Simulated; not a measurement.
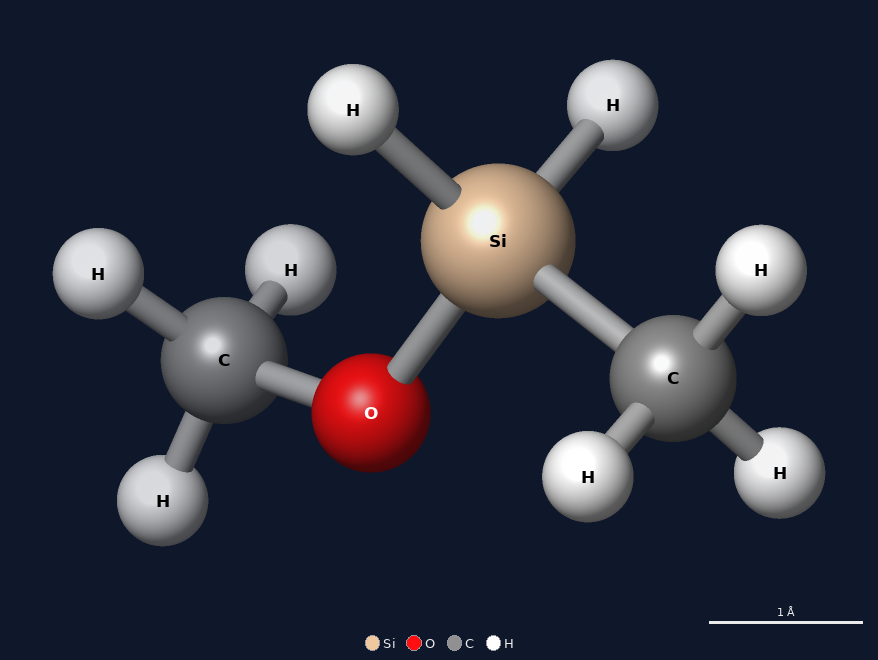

Ball-and-stick drawing of a structure.

The computed structure is the end point of a PBE0-D4/def2-TZVP optimisation.

**What is the molecular formula?**

C₂H₈OSi, 12 atoms: 2 carbon, 8 hydrogen, 1 oxygen and 1 silicon.

**How many atoms are distinct by symmetry?**

9: 1 Si, 1 O, 1 C, 2 H, 2 H, 1 C, 1 H, 1 H, 2 H.

**Give the symmetry (Schoenflies symbol).**

Cs.

**Count the bonded pairs by element.**

6 C–H, 2 Si–H, 1 O–Si, 1 C–O, 1 C–Si. Sticks follow a distance rule.

The parts below concern this one geometry. Atoms keep their numbers from picture to picture.

### Geometry

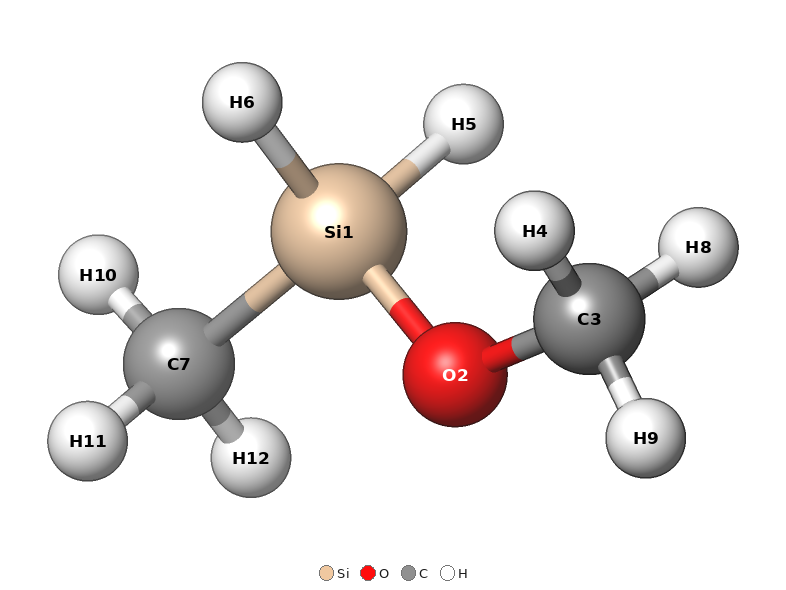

The atoms are numbered.

What are the angles O2–Si1–H5, O2–Si1–C7, H5–Si1–C7, Si1–O2–C3, O2–C3–H4, O2–C3–H9, Si1–C7–H10, Si1–C7–H11?

```tsv
angle	degrees
O2–Si1–H5	109.8
O2–Si1–C7	107.5
H5–Si1–C7	111.3
Si1–O2–C3	122.5
O2–C3–H4	111.6
O2–C3–H9	108.4
Si1–C7–H10	110.4
Si1–C7–H11	110.8
```

### Dipole moment

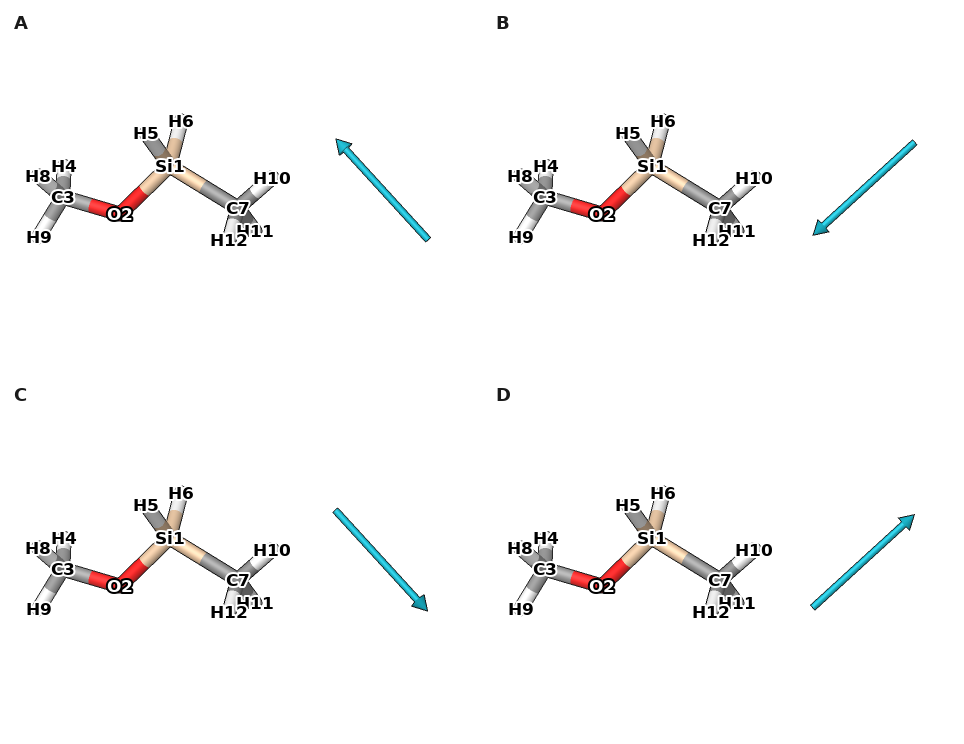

The same molecule four times, each with an arrow. Method: RKS PBE0-D4/def2-TZVP.

**Which arrow points along the dipole moment, from the negative to the positive end?**

A. The dipole moment is 0.27 D; it points from the side of H11, H12 to the side of H4, H8 (the outermost atoms at the two ends).

### Charges

The questions are on Mulliken charges. Level of theory: RKS PBE0-D4/def2-TZVP.

**Which atom carries the highest charge (most positive or least negative)?**

Si1 (0.38 e).

**And the lowest?**

C7 (−0.49 e).

List the Mulliken charges.

```json
{"atom": "Si1", "value (e)": "0.38"}
{"atom": "O2", "value (e)": "−0.35"}
{"atom": "C3", "value (e)": "−0.21"}
{"atom": "H4", "value (e)": "0.12"}
{"atom": "H5", "value (e)": "−0.06"}
{"atom": "H6", "value (e)": "−0.06"}
{"atom": "C7", "value (e)": "−0.49"}
{"atom": "H8", "value (e)": "0.12"}
{"atom": "H9", "value (e)": "0.13"}
{"atom": "H10", "value (e)": "0.14"}
{"atom": "H11", "value (e)": "0.14"}
{"atom": "H12", "value (e)": "0.14"}
```

### Thermal motion

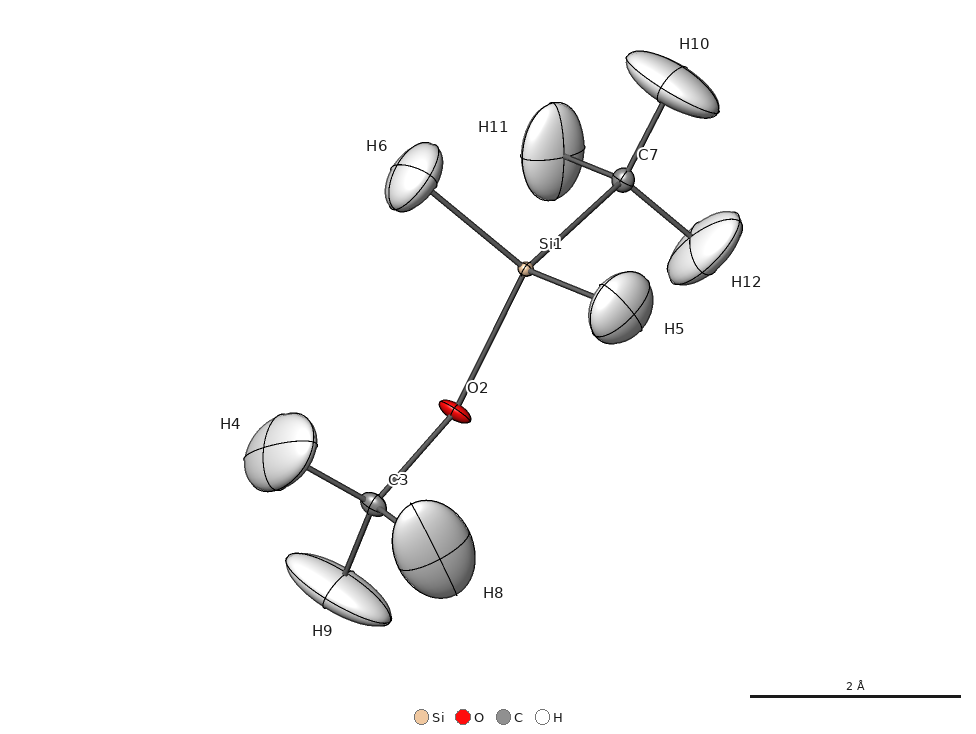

Displacement ellipsoids at the 50 % level, enlarged 1.5 times, from the internal vibrations of the free molecule (harmonic, no overall translation or rotation; no half-axis is drawn under 0.075 Å). Vibrations computed with RKS PBE0-D4/def2-TZVP. Temperature: 0 K (zero-point motion alone).

List U_eq and the three principal root-mean-square amplitudes for each kind of atom.

```
    atom  U_eq (Å²)   rms amplitudes (Å)
     Si1    0.00079  0.023, 0.027, 0.032
      O2     0.0029  0.033, 0.045, 0.075
      C3     0.0025  0.038, 0.049, 0.061
  H4, H8     0.0322  0.082, 0.162, 0.252
  H5, H6     0.0185  0.090, 0.147, 0.160
      C7     0.0020  0.036, 0.048, 0.050
      H9     0.0298  0.083, 0.133, 0.255
     H10     0.0266  0.085, 0.149, 0.224
H11, H12     0.0246  0.082, 0.149, 0.212
```

Mulliken values depend strongly on the basis set and can even reverse the polarity of a bond.

Wall-clock times with 12 atoms in the input: PBE0-D4/def2-TZVP, 51 s; PBE0-D4/def2-TZVP vibrational analysis, 2.1 min. They ran on 4 threads of Arm Neoverse V1. Launch command: `dft run in.yaml --threads 4 --pin off --events-out ev --progress --plain --max-ram 9574MiB`. The times give a sense of scale, and aren't a controlled comparison. The hosts were shared, so the times are rough. The program was a development build.
